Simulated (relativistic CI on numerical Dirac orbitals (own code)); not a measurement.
```
atom Pr  Z=59  charge=4  electrons=55
nucleus A=141  rms_radius_fm=4.8919
hamiltonian dirac-coulomb  breit=on  qed=on  c_scale=1
orbitals kli  potential=per-configuration
slater_scale 0.8
correlation none
mixing on
configurations
  [Xe] 4f
  [Ar] 3d9 4s2 4p6 4d10 4f2 5s2 5p6
end
absorption M4,5 T=300 lorentz=0.9 gauss=0.4
crystal_field D3d B20=-740 B40=980 B43=-2580 B60=1070 B63=510 B66=280
```

Multiplet model: relativistic Dirac–Coulomb–Breit theory, one configuration a step, Slater integrals scaled by 0.8, 300 K, Voigt broadening (Lorentzian 0.9 eV, Gaussian 0.4 eV full widths), computed with a radial Dirac CI code. Dichroism is for the ground state at zero temperature, magnetised by a magnetic field of 10 T along z.

The M₄,₅ X-ray absorption spectrum that results:

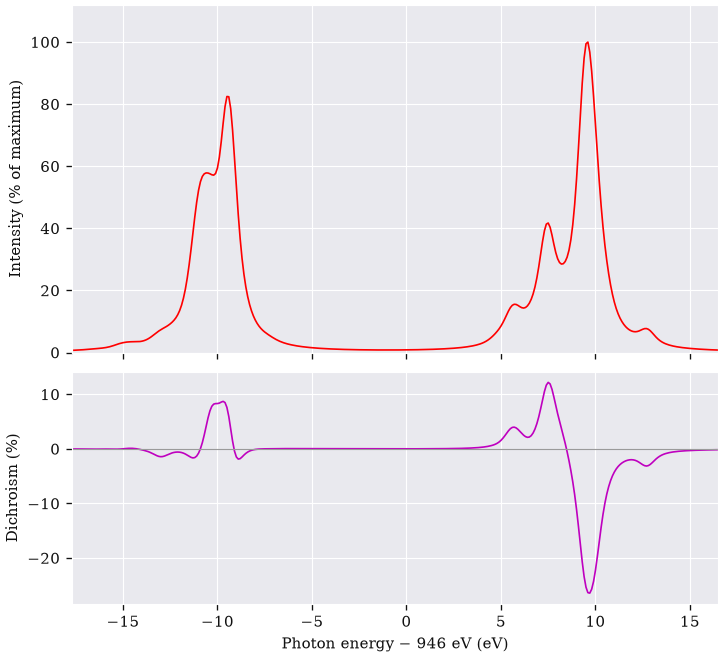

The main maxima lie at 935.4 eV (58), 936.5 eV (82), 951.7 eV (16), 953.5 eV (42), 955.6 eV (100) and 958.7 eV (8), heights in % of the largest; the centroid is at 946.2 eV. The lower edge holds 0.46 of the intensity (branching ratio, edges parted at 944 eV), and the core spin-orbit splitting of the orbitals is 21.0 eV. The ground state has S = 0.50. The circular dichroism (Δm = −1 less Δm = +1) is largest at 955.7 eV, −26 % of the isotropic maximum; its integrals over the lower and upper edge are 0.005 and −0.017 of the sum over the three polarisations. The magnetised ground state has ⟨Lz⟩ = −0.50 and ⟨Sz⟩ = 0.08.

Limits of the model: free-ion energies, so absolute edge positions are off by a few eV from solids.
